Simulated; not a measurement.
```sh
dft run in.yaml --threads 2 --pin off --events-out ev --progress --plain --max-ram 4352MiB
```

```yaml
crystal:
  periodic: [false, false, false]
  atoms:
    - {symbol: S, position_ang: [0.125209, -0.370697, -0.356021]}
    - {symbol: O, position_ang: [1.751880, -2.706502, 1.743236]}
    - {symbol: Sn, position_ang: [0.028995, -2.574442, 1.046965]}
    - {symbol: H, position_ang: [-1.156128, -0.486525, -0.743476]}
    - {symbol: H, position_ang: [-0.371462, 3.256847, -0.816445]}
    - {symbol: H, position_ang: [-0.236854, 2.528169, -0.688230]}
basis:
  gaussian: {orbitals: "def2-TZVPPD.json"}
total_charge: -1
correlation: {method: ccsd_t}
```

Work out the structure from the coordinates.

It has 6 atoms: 3 hydrogen, 1 oxygen, 1 sulfur and 1 tin (H₃OSSn⁻). Judged by distances it falls into 2 fragments: HOSSn, H2. This geometry has C1 symmetry. Coordination: 1 S bent; 1 Sn bent.

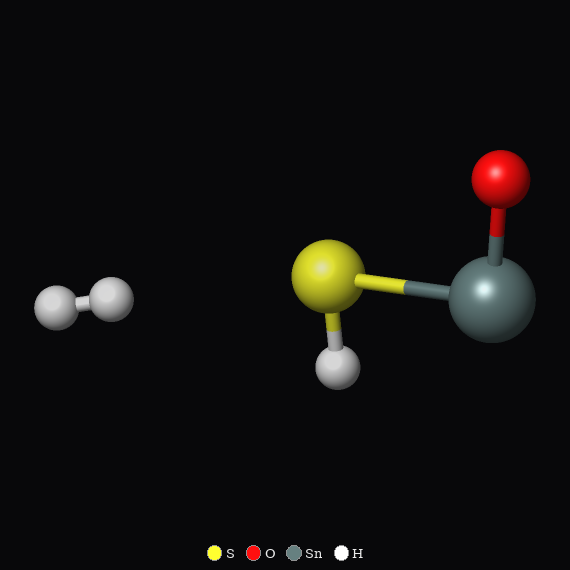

Run time: the CCSD(T)/def2-TZVPPD run behind this (6 atoms in its input) needed 1.9 min of wall time on 2 threads of Arm Neoverse V1. The host was shared, and the program was a development build.
